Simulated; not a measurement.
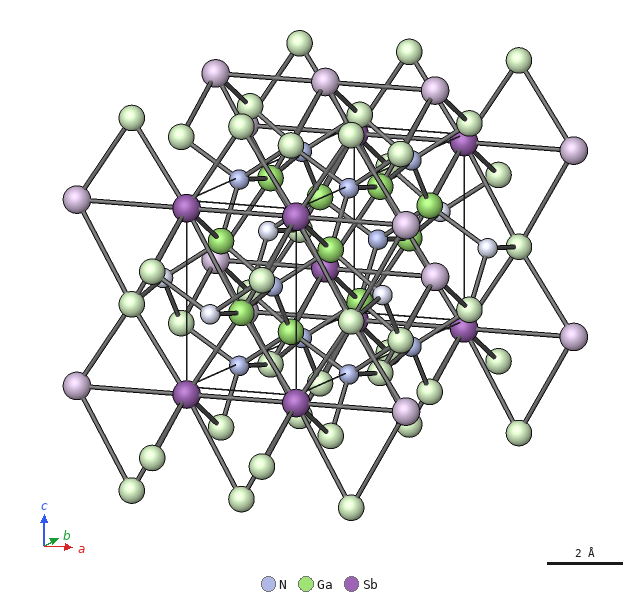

Figure: ball-and-stick view slightly off an axis. The frame is the conventional unit cell; atoms at its boundary are shown with their periodic copies. The first bonded neighbours in the surrounding cells are also shown, in fainter colours.

Ga3SbN2, space group Imm2 (No. 44), a = 3.185 Å, b = 11.627 Å, c = 5.079 Å, α = 90.00°, β = 90.00°, γ = 90.00°. The structure comes from a structure type filled with these elements by a generator (whether the compound takes this form wasn't checked). Earlier steps of the study may have refined or changed the cell and positions. A calculation with the program used it as input.

This one geometry was computed with an electronic-structure code (DFT, plane waves, PAW) at three levels of theory: PBE, PBE with spin-orbit coupling and r2SCAN. It was relaxed beforehand with r2SCAN.

Question: Which level gives the highest pressure at this volume, and what does that say about its equilibrium volume?

Answer: Highest: PBE (3.8 GPa) and PBE with spin-orbit coupling (3.8 GPa), which points to the largest equilibrium volume. Lowest, with the smallest volume: r2SCAN (-0.1 GPa). Levels within 0.5 GPa of each other can't be told apart.

Question: How does the band gap change with the level of theory?

Answer: All levels give a metal.

Question: Collect the results in a table.

Answer:
| level | cutoff (eV) | k-mesh of the run's cell | gap (eV) | pressure (GPa) |
| --- | --- | --- | --- | --- |
| PBE | 420 | 10×10×10 | metal | 3.8 |
| PBE with spin-orbit coupling | 420 | 10×10×10 | metal | 3.8 |
| r2SCAN | 500 | 10×10×10 | metal | -0.1 |

Gaps are taken on the k-mesh, the band path or extra points of each run.

Cost: 3 timed runs behind this (inputs of 6 atoms) took 11 to 52 s of wall time each, on 2 threads of AMD EPYC 7R13 (Zen 3), plus one NVIDIA H100 GPU for one of the runs. For example: PBE band structure, 29 s on 2 threads; r2SCAN single point, 52 s on 2 threads. Launch command of the longest: `dft run input.yaml --threads 2 --pin off --max-ram 18432MiB --backend cpu --events-out ev --progress --plain --runs-dir out`. Each time covers all that its run computed. The hosts were shared, so the times are rough. The program was a development build.
